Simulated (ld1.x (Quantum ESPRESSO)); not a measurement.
Tm: pseudopotential generation

- system: thulium (Tm, Z = 69), core [Kr] 4d10 5s2, reference valence 4f12.5 5p6 5d0.5 6s2 6p0, valence charge 21.
- method: ultrasoft potential, PBEsol, scalar-relativistic, made with ld1.x (Quantum ESPRESSO) 7.5

Input file:
```
 &input
   title='Tm', zed=69., rel=1, dft='PBESOL', iswitch=3,
   config='[Xe] 4f12.5 5d0.5 6s2 6p0',
   nld=4, rlderiv=3.25, eminld=-4.0, emaxld=5.0, deld=0.02
 /
 &inputp
   pseudotype=3, tm=.true., lloc=-1, rcloc=2.65,
   nlcc=.false.,
   which_augfun='PSQ', rmatch_augfun=0.55,
   file_pseudopw='Tm.UPF', file_wfcaegen='ae.wfc', file_wfcncgen='nc.wfc', file_beta='beta', file_chi='chi', file_wfcusgen='us.wfc'
 /
8
6S  1  0   2.00   0.00  2.15  3.00  0.0
6S  1  0   0.00   3.10  2.15  3.00  0.0
5P  2  1   6.00   0.00  1.95  2.05  0.0
6P  3  1   0.00   0.00  1.95  2.05  0.0
5D  3  2   0.50   0.00  0.65  0.75  0.0
5D  3  2   0.00   2.65  0.65  0.75  0.0
4F  4  3  12.50   0.00  0.90  1.20  0.0
4F  4  3   0.00   4.30  0.90  1.20  0.0
 &test
   configts(1)='4f12.5 5p6 5d0.5 6s2 6p0'
 /
```

Hardware: 1 CPU thread, shared host.

Launched with:
```bash
ld1.x < Tm.in > Tm.out
```

The program's output:
```
     Program LD1 v.7.5
     --------------------------- All-electron run ----------------------------

     Tm
     scalar relativistic calculation

     atomic number is 69.00
     dft =PBESOL   lsd =0 sic =0 latt =0  beta=0.20 tr2=1.0E-14
     Exchange-correlation= PBESOL
                           (   1   4  10   8   0   0   0)
     mesh =1269 r(mesh) = 101.07810 a.u. xmin = -7.00 dx = 0.01250
     1 Ry =  13.60569312 eV, c = 137.03599908

     n l     nl                  e(Ry)          e(Ha)          e(eV)
     1 0     1S 1( 2.00)     -4356.4074     -2178.2037    -59271.9421
     2 0     2S 1( 2.00)      -735.2313      -367.6156    -10003.3309
     2 1     2P 1( 6.00)      -649.2254      -324.6127     -8833.1615
     3 0     3S 1( 2.00)      -165.4476       -82.7238     -2251.0299
     3 1     3P 1( 6.00)      -139.4101       -69.7050     -1896.7706
     4 0     4S 1( 2.00)       -32.7904       -16.3952      -446.1359
     4 1     4P 1( 6.00)       -24.2306       -12.1153      -329.6737
     3 2     3D 1(10.00)      -107.2629       -53.6315     -1459.3867
     5 0     5S 1( 2.00)        -4.0881        -2.0440       -55.6212
     5 1     5P 1( 6.00)        -2.1131        -1.0566       -28.7502
     4 2     4D 1(10.00)       -12.8686        -6.4343      -175.0861
     4 3     4F 1(12.50)        -0.4639        -0.2320        -6.3121
     5 2     5D 1( 0.50)        -0.1050        -0.0525        -1.4285
     6 0     6S 1( 2.00)        -0.3131        -0.1565        -4.2596
     6 1     6P 1( 0.00)        -0.0916        -0.0458        -1.2456

     final scf error:  3.2E-15 reached in  33 iterations

     Etot =  -27126.253303 Ry,  -13563.126651 Ha, -369071.478012 eV

     Ekin =   29486.410184 Ry,   14743.205092 Ha,  401183.048268 eV
     Encl =  -66669.751276 Ry,  -33334.875638 Ha, -907088.176454 eV
     Eh   =   10618.411398 Ry,    5309.205699 Ha,  144470.846930 eV
     Exc  =    -561.323608 Ry,    -280.661804 Ha,   -7637.196755 eV

     normalization and overlap integrals

     s(1S/1S) =  1.000000  <r> =   0.0200  <r2> =    0.0005  r(max) =   0.0126
     s(2S/2S) =  1.000000  <r> =   0.0849  <r2> =    0.0085  r(max) =   0.0718
     s(2P/2P) =  1.000000  <r> =   0.0754  <r2> =    0.0069  r(max) =   0.0588
     s(3S/3S) =  1.000000  <r> =   0.2210  <r2> =    0.0558  r(max) =   0.2026
     s(3P/3P) =  1.000000  <r> =   0.2204  <r2> =    0.0563  r(max) =   0.2001
     s(4S/4S) =  1.000000  <r> =   0.4977  <r2> =    0.2798  r(max) =   0.4623
     s(4P/4P) =  1.000000  <r> =   0.5283  <r2> =    0.3176  r(max) =   0.4860
     s(3D/3D) =  1.000000  <r> =   0.1999  <r2> =    0.0469  r(max) =   0.1638
     s(5S/5S) =  1.000000  <r> =   1.2219  <r2> =    1.6827  r(max) =   1.0815
     s(5P/5P) =  1.000000  <r> =   1.4555  <r2> =    2.4176  r(max) =   1.2410
     s(4D/4D) =  1.000000  <r> =   0.5710  <r2> =    0.3787  r(max) =   0.4983
     s(4F/4F) =  1.000000  <r> =   0.7814  <r2> =    0.8310  r(max) =   0.4921
     s(5D/5D) =  1.000000  <r> =   3.1810  <r2> =   13.0757  r(max) =   1.9707
     s(6S/6S) =  1.000000  <r> =   3.8248  <r2> =   16.6808  r(max) =   3.2088
     s(6P/6P) =  1.000000  <r> =   5.5708  <r2> =   36.0975  r(max) =   4.4969

     ------------------------ End of All-electron run ------------------------

     --------------------- Generating US pseudopotential ---------------------

      Generating local potential from pseudized AE potential:
      Matching radius rcloc =   2.6500

      Local pseudo, rcloc= 2.627 Estimated cut-off energy=     3.57 Ry
      Wfc-us  6S rcutus= 2.977  Estimated cut-off energy=    13.77 Ry
      Wfc-us  6S rcutus= 2.977  Estimated cut-off energy=    11.07 Ry
      Wfc-us  5P rcutus= 2.046  Estimated cut-off energy=    19.92 Ry
      Wfc-us  6P rcutus= 2.046  Estimated cut-off energy=    34.69 Ry
      Wfc-us  5D rcutus= 0.753  Estimated cut-off energy=   322.17 Ry
      Wfc-us  5D rcutus= 0.753  Estimated cut-off energy=   340.92 Ry
      Wfc-us  4F rcutus= 1.210  Estimated cut-off energy=   108.53 Ry
      Wfc-us  4F rcutus= 1.210  Estimated cut-off energy=    92.90 Ry

     Q pseudized with Bessel functions
     Expected ecutrho=    1724.6487 due to l1=  3   l2=  3

       Warning: n=3, l=2 expected 0 nodes, found 1
       Setting wfc to zero for this iteration
       (This warning will only be printed once per wavefunction)

       Zero norm: self consistency problem; state:  3 (l=  2, j=0.0)

       Warning: n=1, l=0 expected 0 nodes, found 1
       Setting wfc to zero for this iteration
       (This warning will only be printed once per wavefunction)

       Zero norm: self consistency problem; state:  4 (l=  0, j=0.0)

     ------------------- End of pseudopotential generation -------------------

     --------------------------- All-electron run ----------------------------

     Tm
     scalar relativistic calculation

     atomic number is 69.00
     dft =PBESOL   lsd =0 sic =0 latt =0  beta=0.20 tr2=1.0E-14
     Exchange-correlation= PBESOL
                           (   1   4  10   8   0   0   0)
     mesh =1269 r(mesh) = 101.07810 a.u. xmin = -7.00 dx = 0.01250
     1 Ry =  13.60569312 eV, c = 137.03599908

     n l     nl                  e(Ry)          e(Ha)          e(eV)
     1 0     1S 1( 2.00)     -4356.4074     -2178.2037    -59271.9421
     2 0     2S 1( 2.00)      -735.2313      -367.6156    -10003.3309
     2 1     2P 1( 6.00)      -649.2254      -324.6127     -8833.1615
     3 0     3S 1( 2.00)      -165.4476       -82.7238     -2251.0299
     3 1     3P 1( 6.00)      -139.4101       -69.7050     -1896.7706
     4 0     4S 1( 2.00)       -32.7904       -16.3952      -446.1359
     4 1     4P 1( 6.00)       -24.2306       -12.1153      -329.6737
     3 2     3D 1(10.00)      -107.2629       -53.6315     -1459.3867
     5 0     5S 1( 2.00)        -4.0881        -2.0440       -55.6212
     5 1     5P 1( 6.00)        -2.1131        -1.0566       -28.7502
     4 2     4D 1(10.00)       -12.8686        -6.4343      -175.0861
     4 3     4F 1(12.50)        -0.4639        -0.2320        -6.3121
     5 2     5D 1( 0.50)        -0.1050        -0.0525        -1.4285
     6 0     6S 1( 2.00)        -0.3131        -0.1565        -4.2596
     6 1     6P 1( 0.00)        -0.0916        -0.0458        -1.2456

     final scf error:  3.2E-15 reached in  33 iterations

     Etot =  -27126.253303 Ry,  -13563.126651 Ha, -369071.478012 eV

     Ekin =   29486.410184 Ry,   14743.205092 Ha,  401183.048268 eV
     Encl =  -66669.751276 Ry,  -33334.875638 Ha, -907088.176454 eV
     Eh   =   10618.411398 Ry,    5309.205699 Ha,  144470.846930 eV
     Exc  =    -561.323608 Ry,    -280.661804 Ha,   -7637.196755 eV

     normalization and overlap integrals

     s(1S/1S) =  1.000000  <r> =   0.0200  <r2> =    0.0005  r(max) =   0.0126
     s(2S/2S) =  1.000000  <r> =   0.0849  <r2> =    0.0085  r(max) =   0.0718
     s(2P/2P) =  1.000000  <r> =   0.0754  <r2> =    0.0069  r(max) =   0.0588
     s(3S/3S) =  1.000000  <r> =   0.2210  <r2> =    0.0558  r(max) =   0.2026
     s(3P/3P) =  1.000000  <r> =   0.2204  <r2> =    0.0563  r(max) =   0.2001
     s(4S/4S) =  1.000000  <r> =   0.4977  <r2> =    0.2798  r(max) =   0.4623
     s(4P/4P) =  1.000000  <r> =   0.5283  <r2> =    0.3176  r(max) =   0.4860
     s(3D/3D) =  1.000000  <r> =   0.1999  <r2> =    0.0469  r(max) =   0.1638
     s(5S/5S) =  1.000000  <r> =   1.2219  <r2> =    1.6827  r(max) =   1.0815
     s(5P/5P) =  1.000000  <r> =   1.4555  <r2> =    2.4176  r(max) =   1.2410
     s(4D/4D) =  1.000000  <r> =   0.5710  <r2> =    0.3787  r(max) =   0.4983
     s(4F/4F) =  1.000000  <r> =   0.7814  <r2> =    0.8310  r(max) =   0.4921
     s(5D/5D) =  1.000000  <r> =   3.1810  <r2> =   13.0757  r(max) =   1.9707
     s(6S/6S) =  1.000000  <r> =   3.8248  <r2> =   16.6808  r(max) =   3.2088
     s(6P/6P) =  1.000000  <r> =   5.5708  <r2> =   36.0975  r(max) =   4.4969

     ------------------------ End of All-electron run ------------------------

     Computing logarithmic derivative in   3.26958
       Zero norm: self consistency problem; state:  3 (l=  2, j=0.0)
       Zero norm: self consistency problem; state:  4 (l=  0, j=0.0)

       Warning: n=4, l=3 expected 0 nodes, found 1
       Setting wfc to zero for this iteration
       (This warning will only be printed once per wavefunction)

       Zero norm: self consistency problem; state:  1 (l=  3, j=0.0)

       Warning: n=2, l=1 expected 0 nodes, found 1
       Setting wfc to zero for this iteration
       (This warning will only be printed once per wavefunction)

       Zero norm: self consistency problem; state:  2 (l=  1, j=0.0)
       Zero norm: self consistency problem; state:  3 (l=  2, j=0.0)
       Zero norm: self consistency problem; state:  4 (l=  0, j=0.0)
       Zero norm: self consistency problem; state:  2 (l=  1, j=0.0)
       Zero norm: self consistency problem; state:  3 (l=  2, j=0.0)
       Zero norm: self consistency problem; state:  4 (l=  0, j=0.0)

 %%%%%%%%%%%%%%%%%%%%%%%%%%%%%%%%%%%%%%%%%%%%%%%%%%%%%%%%%%%%%%%%%%%%%%%%%%%%%%
     Error in routine chargeps (1):
     negative rho
 %%%%%%%%%%%%%%%%%%%%%%%%%%%%%%%%%%%%%%%%%%%%%%%%%%%%%%%%%%%%%%%%%%%%%%%%%%%%%%

     stopping ...
```

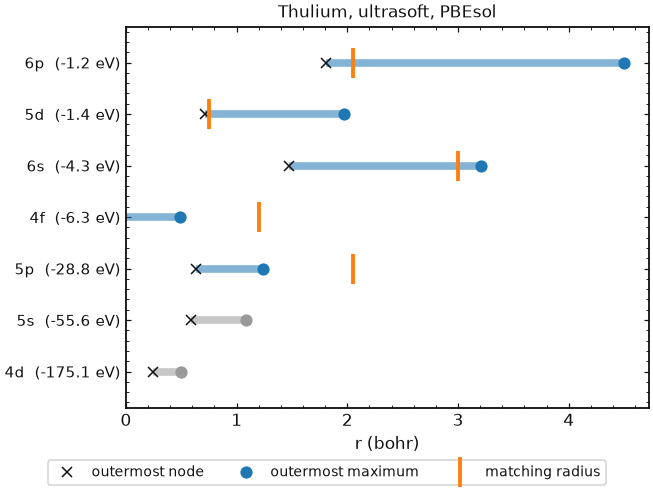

Figure 1. Outer shells of the all-electron reference atom: each bar runs from the outermost node (or the nucleus) to the outermost maximum of u(r); the tick is the radius chosen for the pseudo-wave. Shells without a tick have no pseudo-wave of their own. Levels, nodes and maxima are from ld1.x, scalar-relativistic.

- Radii against the shells: 5p: 2.05 bohr, outside the maximum; 4f: 1.20 bohr, outside the maximum; 6s: 3.00 bohr, between node and maximum; 5d: 0.75 bohr, between node and maximum; 6p: 2.05 bohr, between node and maximum.

What the run reported:

```tsv
quantity	value
outcome	ended with an error
wall time	0.8 s
```

Diagnosis:

The generator stopped with the message “chargeps: negative rho”. In words: the spherical valence density built from the smooth waves and the augmentation charge turned negative at some radius.
